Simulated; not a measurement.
# Zone-centre vibrations of KLuS₂

KLuS₂, tetragonal, space group P4̄m2 (No. 115), a = 4.169 Å and c = 7.347 Å. Zone-centre modes computed with PBEsol by linear response (a plane-wave cutoff of 420 eV and 6 × 6 × 4 k-points), at the computed lattice constants. Each line is drawn with a width of 8 cm⁻¹, chosen for the plot; the lines are those of transverse modes, and the longitudinal ones of polar modes lie higher.

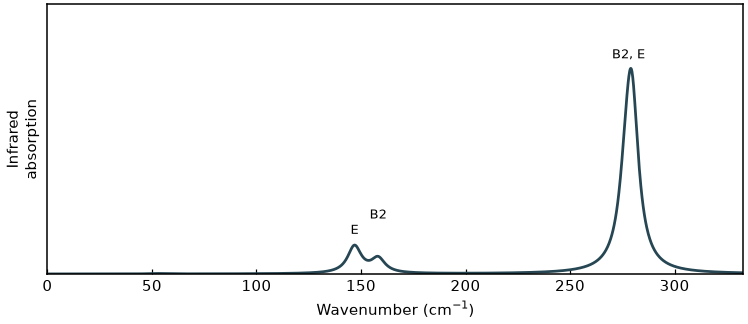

**At which wavenumber is the strongest infrared line?** 279.4 cm⁻¹.

**How many lines does the infrared spectrum show, counting those above 3 % of the strongest?** Four, although there are 9 optical modes at the zone centre.

This is a hypothetical crystal: its structure was drawn up for calculations, not measured.

Measured cost: 2.4 min on 2 threads of Intel Xeon Platinum 8488C (Sapphire Rapids), shared host (DFPT phonons, PBEsol, KLuS2, 4 atoms, k-mesh 6×6×4, cutoff 420 eV).
